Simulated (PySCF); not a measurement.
# C₂H₈Cl₂O: geometry relaxation

C₂H₈Cl₂O, SMILES Cl.Cl.COC, computed with PBE0-D3(BJ)/def2-SVPD geometry optimisation, gas phase (PySCF 2.14.0).

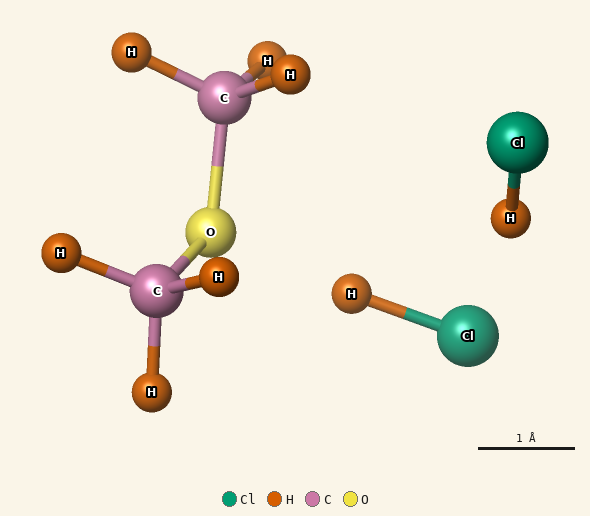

Fig. 1: The input geometry (ball-and-stick view, seen at a tilt).

**Input**
```
{"job": {"xc": "PBE0", "basis": "def2-SVPD", "d3": "d3bj", "grid": 2, "kind": "geom", "shake": 0.01}, "charge": 0, "multiplicity": 1, "parts": [{"atoms": "0-1", "charge": 0, "multiplicity": 1}, {"atoms": "2-3", "charge": 0, "multiplicity": 1}, {"atoms": "4-12", "charge": 0, "multiplicity": 1}]}
Cl    -0.011480    -0.251108     0.240222
H      0.687439    -1.277909    -0.129714
Cl     2.161824    -0.306502     2.823289
H      1.305609    -0.177150     1.910581
C      1.785965    -3.337000     0.711636
O      1.674556    -2.539306    -0.454100
C      2.939051    -2.071117    -0.910292
H      2.418638    -4.209709     0.529116
H      2.225394    -2.746328     1.558995
H      0.777104    -3.638107     0.998445
H      2.723835    -1.476342    -1.790034
H      3.591123    -2.904264    -1.162768
H      3.388743    -1.441973    -0.159640
```

The first line tells a small driver script what to run in PySCF; the rest is the geometry in Å.

Command:
```bash
OMP_NUM_THREADS=1 python <driver script> task.json out
```

**Output**
```
step   0  E = -1075.79058915  max force = 0.025911
step   1  E = -1075.79555039  max force = 0.006204
step   2  E = -1075.79575268  max force = 0.006147
step   3  E = -1075.79603068  max force = 0.001403
step   4  E = -1075.79606225  max force = 0.000704
step   5  E = -1075.79610664  max force = 0.000860
step   6  E = -1075.79613951  max force = 0.000809
step   7  E = -1075.79617637  max force = 0.001114
step   8  E = -1075.79619818  max force = 0.001437
step   9  E = -1075.79621353  max force = 0.000991
step  10  E = -1075.79622915  max force = 0.000492
step  11  E = -1075.79623678  max force = 0.000147
optimisation converged
```

**Trajectory as extended XYZ (Å, eV, eV/Å), 12 frames, from step=0 to step=11**
```
13
Properties=species:S:1:pos:R:3:forces:R:3 step=0 energy=-29273.75300
Cl   -0.0115   -0.2511    0.2402   -0.8280   1.0221   0.1968
H     0.6874   -1.2779   -0.1297    0.6970  -1.0633  -0.4184
Cl    2.1618   -0.3065    2.8233    1.2534  -0.1424   1.3324
H     1.3056   -0.1772    1.9106   -1.1141   0.2059  -1.1290
C     1.7860   -3.3370    0.7116    0.1667   0.7395   0.5401
O     1.6746   -2.5393   -0.4541    0.3915  -0.1814   0.1668
C     2.9390   -2.0711   -0.9103   -1.0969  -0.1676  -0.1140
H     2.4186   -4.2097    0.5291    0.0501  -0.2531  -0.1238
H     2.2254   -2.7463    1.5590   -0.2076  -0.3081  -0.5043
H     0.7771   -3.6381    0.9984   -0.1300  -0.1560  -0.0196
H     2.7238   -1.4763   -1.7900    0.0940   0.2158  -0.4344
H     3.5911   -2.9043   -1.1628    0.2437  -0.3275  -0.0831
H     3.3887   -1.4420   -0.1596    0.4802   0.4160   0.5905
13
Properties=species:S:1:pos:R:3:forces:R:3 step=1 energy=-29273.88800
Cl   -0.0755   -0.2830    0.2058    0.1764  -0.2178  -0.0754
H     0.6757   -1.3755   -0.1508   -0.0680   0.0570   0.0649
Cl    2.2830   -0.2062    2.8026   -0.2706   0.0354  -0.3190
H     1.3563   -0.0963    1.8586    0.2463  -0.0244   0.3075
C     1.7234   -3.3882    0.7484   -0.1060  -0.2571  -0.1035
O     1.6435   -2.5635   -0.3978   -0.1487   0.1817   0.0586
C     2.8927   -2.0492   -0.8039    0.2101  -0.0029  -0.0681
H     2.3356   -4.2798    0.5285   -0.0456   0.0799   0.0062
H     2.1541   -2.8430    1.5952    0.0912   0.1137   0.1397
H     0.7033   -3.7035    0.9986    0.0270   0.0226  -0.0247
H     2.7254   -1.4294   -1.6918   -0.0286  -0.0071  -0.0028
H     3.5765   -2.8761   -1.0603   -0.0494   0.0530   0.0108
H     3.3479   -1.4336   -0.0098   -0.0341  -0.0342   0.0058
13
Properties=species:S:1:pos:R:3:forces:R:3 step=2 energy=-29273.89351
Cl   -0.0433   -0.3101    0.1928   -0.2661   0.3161   0.0926
H     0.6882   -1.4145   -0.1422    0.2005  -0.1368  -0.0542
Cl    2.2859   -0.2053    2.7833   -0.0268   0.0147  -0.0429
H     1.3434   -0.0927    1.8730    0.0196  -0.0090   0.0278
C     1.6992   -3.3546    0.7502   -0.0025  -0.1078   0.0872
O     1.6217   -2.5033   -0.3790    0.1079  -0.2575  -0.0074
C     2.8822   -2.0193   -0.7962    0.1202   0.0917  -0.0712
H     2.3102   -4.2397    0.5118   -0.0287   0.0423  -0.0224
H     2.1368   -2.8231    1.6103   -0.0143   0.0007  -0.0244
H     0.6800   -3.6740    0.9934   -0.0111   0.0317  -0.0088
H     2.7195   -1.4006   -1.6856   -0.0144   0.0127   0.0154
H     3.5459   -2.8601   -1.0536   -0.0670   0.0060   0.0079
H     3.3510   -1.4143   -0.0034   -0.0172  -0.0047   0.0005
13
Properties=species:S:1:pos:R:3:forces:R:3 step=3 energy=-29273.90107
Cl   -0.0630   -0.3028    0.1936   -0.0287   0.0449   0.0198
H     0.7013   -1.3931   -0.1348    0.0307  -0.0722  -0.0237
Cl    2.2873   -0.2021    2.7757    0.0131   0.0042  -0.0043
H     1.3384   -0.0937    1.8761   -0.0210   0.0070  -0.0059
C     1.7048   -3.3780    0.7506    0.0343   0.0319   0.0456
O     1.6350   -2.5332   -0.3843   -0.0261   0.0271  -0.0034
C     2.8903   -2.0302   -0.8001    0.0344   0.0045   0.0095
H     2.3125   -4.2650    0.5185    0.0031  -0.0111  -0.0091
H     2.1400   -2.8397    1.6090   -0.0191  -0.0363  -0.0353
H     0.6818   -3.6877    0.9892   -0.0087   0.0096   0.0002
H     2.7166   -1.4059   -1.6836   -0.0090   0.0032   0.0126
H     3.5593   -2.8626   -1.0650   -0.0058  -0.0096  -0.0075
H     3.3519   -1.4260   -0.0028    0.0028  -0.0033   0.0015
13
Properties=species:S:1:pos:R:3:forces:R:3 step=4 energy=-29273.90193
Cl   -0.0624   -0.3039    0.1959   -0.0259   0.0181   0.0041
H     0.7000   -1.3977   -0.1374    0.0353  -0.0362  -0.0006
Cl    2.2896   -0.1996    2.7693    0.0166   0.0041   0.0045
H     1.3326   -0.0916    1.8781   -0.0193   0.0036  -0.0154
C     1.7054   -3.3784    0.7514   -0.0017   0.0074   0.0058
O     1.6385   -2.5285   -0.3801   -0.0167   0.0075  -0.0017
C     2.8955   -2.0283   -0.7953    0.0077   0.0082   0.0040
H     2.3107   -4.2664    0.5158   -0.0038  -0.0051  -0.0089
H     2.1401   -2.8462    1.6118    0.0042  -0.0066  -0.0006
H     0.6806   -3.6848    0.9868   -0.0014   0.0012   0.0040
H     2.7202   -1.4000   -1.6754    0.0048   0.0076   0.0071
H     3.5601   -2.8625   -1.0653   -0.0043  -0.0040  -0.0053
H     3.3598   -1.4284    0.0036    0.0045  -0.0059   0.0031
13
Properties=species:S:1:pos:R:3:forces:R:3 step=5 energy=-29273.90314
Cl   -0.0693   -0.3141    0.1941   -0.0164   0.0089   0.0104
H     0.7127   -1.4053   -0.1323    0.0088  -0.0008   0.0044
Cl    2.2954   -0.1912    2.7517    0.0105   0.0025   0.0079
H     1.3193   -0.0875    1.8804   -0.0132   0.0016  -0.0276
C     1.7014   -3.3788    0.7507   -0.0442  -0.0333  -0.0403
O     1.6411   -2.5149   -0.3712    0.0329  -0.0240   0.0057
C     2.9036   -2.0212   -0.7816   -0.0235   0.0048  -0.0060
H     2.3001   -4.2685    0.5035   -0.0162   0.0052  -0.0060
H     2.1385   -2.8614    1.6163    0.0335   0.0299   0.0440
H     0.6734   -3.6788    0.9816    0.0068  -0.0060   0.0037
H     2.7304   -1.3785   -1.6514    0.0152   0.0117  -0.0001
H     3.5564   -2.8599   -1.0661   -0.0019   0.0076  -0.0023
H     3.3745   -1.4377    0.0250    0.0078  -0.0082   0.0062
13
Properties=species:S:1:pos:R:3:forces:R:3 step=6 energy=-29273.90403
Cl   -0.0765   -0.3226    0.1987    0.0058  -0.0282  -0.0040
H     0.7203   -1.4107   -0.1277   -0.0122   0.0387   0.0171
Cl    2.2972   -0.1825    2.7346    0.0063   0.0021   0.0089
H     1.3091   -0.0837    1.8750   -0.0037  -0.0011  -0.0274
C     1.6987   -3.3827    0.7499   -0.0199  -0.0078  -0.0320
O     1.6482   -2.5060   -0.3633    0.0253  -0.0242  -0.0040
C     2.9150   -2.0156   -0.7672   -0.0416  -0.0008   0.0111
H     2.2884   -4.2751    0.4922   -0.0114   0.0008  -0.0011
H     2.1411   -2.8776    1.6209    0.0217   0.0137   0.0255
H     0.6678   -3.6751    0.9773    0.0058  -0.0004  -0.0002
H     2.7465   -1.3552   -1.6246    0.0086   0.0074   0.0022
H     3.5588   -2.8552   -1.0680    0.0031   0.0052  -0.0024
H     3.3908   -1.4513    0.0498    0.0121  -0.0054   0.0063
13
Properties=species:S:1:pos:R:3:forces:R:3 step=7 energy=-29273.90503
Cl   -0.0912   -0.3378    0.2066    0.0370  -0.0550  -0.0179
H     0.7327   -1.4138   -0.1188   -0.0511   0.0573   0.0255
Cl    2.2968   -0.1688    2.7114   -0.0075   0.0019  -0.0043
H     1.2999   -0.0795    1.8581    0.0139  -0.0026  -0.0077
C     1.6955   -3.3900    0.7477   -0.0080   0.0129  -0.0089
O     1.6582   -2.4955   -0.3518    0.0276  -0.0117  -0.0073
C     2.9306   -2.0073   -0.7416   -0.0311  -0.0017   0.0091
H     2.2701   -4.2875    0.4751   -0.0028  -0.0014  -0.0005
H     2.1472   -2.9040    1.6260    0.0051  -0.0051   0.0017
H     0.6603   -3.6690    0.9711    0.0006   0.0001   0.0048
H     2.7696   -1.3186   -1.5779    0.0045   0.0054   0.0026
H     3.5637   -2.8450   -1.0690    0.0042   0.0029  -0.0018
H     3.4130   -1.4744    0.0923    0.0076  -0.0031   0.0047
13
Properties=species:S:1:pos:R:3:forces:R:3 step=8 energy=-29273.90563
Cl   -0.1034   -0.3486    0.2111    0.0499  -0.0726  -0.0193
H     0.7348   -1.4174   -0.1072   -0.0503   0.0739   0.0010
Cl    2.2952   -0.1575    2.6943   -0.0147   0.0010  -0.0157
H     1.2978   -0.0774    1.8390    0.0227   0.0001   0.0129
C     1.6939   -3.3960    0.7447    0.0201   0.0160  -0.0026
O     1.6698   -2.4883   -0.3443   -0.0138  -0.0056   0.0130
C     2.9461   -2.0000   -0.7192   -0.0151   0.0014   0.0144
H     2.2547   -4.2985    0.4610    0.0032  -0.0066   0.0026
H     2.1538   -2.9266    1.6284   -0.0058  -0.0132  -0.0108
H     0.6550   -3.6628    0.9664   -0.0025   0.0047   0.0005
H     2.7928   -1.2868   -1.5363   -0.0018   0.0019   0.0045
H     3.5732   -2.8332   -1.0688    0.0036  -0.0015  -0.0018
H     3.4316   -1.4944    0.1298    0.0045   0.0005   0.0012
13
Properties=species:S:1:pos:R:3:forces:R:3 step=9 energy=-29273.90604
Cl   -0.1159   -0.3620    0.2172    0.0307  -0.0329  -0.0301
H     0.7365   -1.4143   -0.1070   -0.0509   0.0243   0.0278
Cl    2.2944   -0.1478    2.6790   -0.0082   0.0016  -0.0165
H     1.2994   -0.0748    1.8199    0.0178   0.0000   0.0250
C     1.6936   -3.4059    0.7456    0.0161   0.0293   0.0116
O     1.6776   -2.4843   -0.3311   -0.0012   0.0133  -0.0173
C     2.9558   -1.9921   -0.6923    0.0185  -0.0136   0.0099
H     2.2419   -4.3120    0.4494    0.0076  -0.0068  -0.0006
H     2.1622   -2.9529    1.6338   -0.0131  -0.0180  -0.0158
H     0.6522   -3.6620    0.9674   -0.0029   0.0032   0.0018
H     2.8081   -1.2559   -1.4899   -0.0110  -0.0019   0.0059
H     3.5800   -2.8181   -1.0641    0.0008  -0.0020  -0.0018
H     3.4441   -1.5123    0.1701   -0.0041   0.0035   0.0002
13
Properties=species:S:1:pos:R:3:forces:R:3 step=10 energy=-29273.90647
Cl   -0.1183   -0.3610    0.2109    0.0165  -0.0188  -0.0133
H     0.7295   -1.4146   -0.1042   -0.0253   0.0170   0.0045
Cl    2.2973   -0.1476    2.6784   -0.0071   0.0009  -0.0147
H     1.3025   -0.0744    1.8203    0.0122   0.0020   0.0201
C     1.6955   -3.4081    0.7448    0.0072   0.0144   0.0035
O     1.6797   -2.4860   -0.3309   -0.0061   0.0029   0.0041
C     2.9577   -1.9915   -0.6883    0.0128  -0.0025   0.0012
H     2.2428   -4.3150    0.4485    0.0047  -0.0045  -0.0003
H     2.1643   -2.9572    1.6335   -0.0070  -0.0095  -0.0092
H     0.6537   -3.6629    0.9668   -0.0017  -0.0023   0.0026
H     2.8090   -1.2531   -1.4835   -0.0023   0.0004   0.0019
H     3.5840   -2.8151   -1.0620   -0.0005  -0.0018  -0.0004
H     3.4439   -1.5130    0.1760   -0.0034   0.0016   0.0001
13
Properties=species:S:1:pos:R:3:forces:R:3 step=11 energy=-29273.90668
Cl   -0.1212   -0.3597    0.2037   -0.0032   0.0024   0.0007
H     0.7211   -1.4137   -0.1043    0.0020   0.0002  -0.0038
Cl    2.3028   -0.1476    2.6758    0.0004   0.0005  -0.0038
H     1.3045   -0.0723    1.8241    0.0009   0.0021   0.0041
C     1.6979   -3.4127    0.7448    0.0002   0.0012  -0.0072
O     1.6816   -2.4885   -0.3285   -0.0059  -0.0005   0.0076
C     2.9591   -1.9911   -0.6825    0.0023  -0.0012  -0.0005
H     2.2457   -4.3191    0.4471    0.0010  -0.0019   0.0005
H     2.1666   -2.9645    1.6344    0.0014   0.0007   0.0032
H     0.6563   -3.6685    0.9675    0.0005  -0.0030  -0.0017
H     2.8100   -1.2501   -1.4753    0.0008  -0.0004   0.0003
H     3.5876   -2.8123   -1.0583    0.0003  -0.0004   0.0005
H     3.4433   -1.5141    0.1839   -0.0007   0.0002   0.0001
```

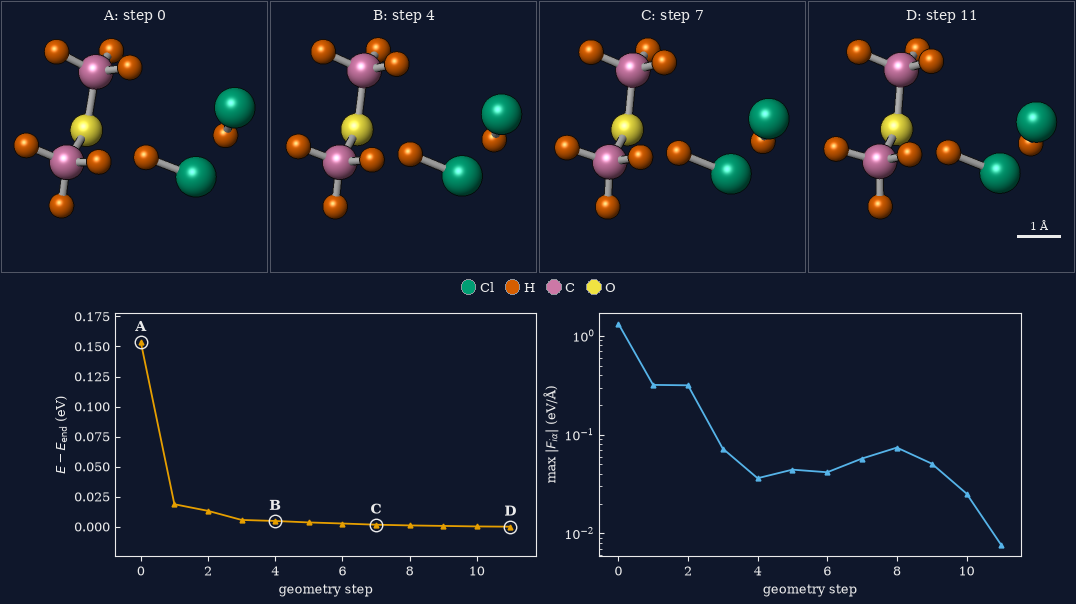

Fig. 2: Frames of the relaxation (ball-and-stick view, seen on its broad side) above the curves, on which the letters mark them (steps are counted from 0).

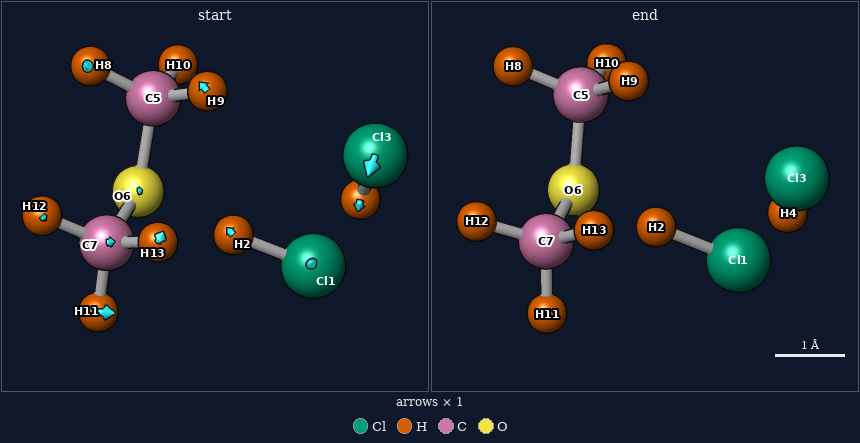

Fig. 3: Before (left) and after (right) the relaxation, at one scale (ball-and-stick view, seen on its broad side). The teal arrows give the displacements, at true length. The largest move after the best rigid fit is that of Cl3, 0.39 Å. Largest moves by element: Cl 0.39 Å, H 0.30 Å, C 0.15 Å, O 0.09 Å. Among the contacts that change: Cl1–H2 1.296 → 1.384 Å, Cl3–H4 1.258 → 1.314 Å, C5–H9 1.122 → 1.101 Å, C7–H11 1.084 → 1.095 Å. After 11 geometry steps the energy has fallen by 0.154 eV. Largest force component: 1.3 eV/Å at the start, 0.0076 eV/Å at the end. (Atoms are counted from 1 in the order of the input.)

**Key numbers**

```tsv
quantity	value
outcome	converged
total energy	−1075.796237 hartree
dipole moment	4.07 D
point group	C1
hardware	1 CPU thread, shared host
wall time	2.8 min
peak memory	0.69 GiB
```

Hardware: one thread of Arm Neoverse V2. The machine was shared with other jobs.
